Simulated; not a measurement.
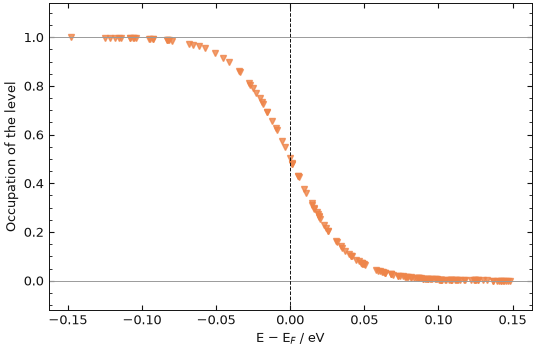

Occupations of the one-electron levels of the k mesh against their energy, from a run on ErAg, space group P1 (No. 1), 2 atoms in the cell, with the program.

Which smearing scheme was used (Fermi-Dirac, Gaussian, Methfessel-Paxton or cold), and about what width?

Answer. Fermi-Dirac smearing with a width of 0.019 eV. The occupations stay between 0 and 1 and have long exponential tails; the slope at the Fermi level is 1/(4 × width).

Timing: the run behind this (2 atoms in its input) took 53 s (wall time) on one thread (processor not recorded). The program was a development build.
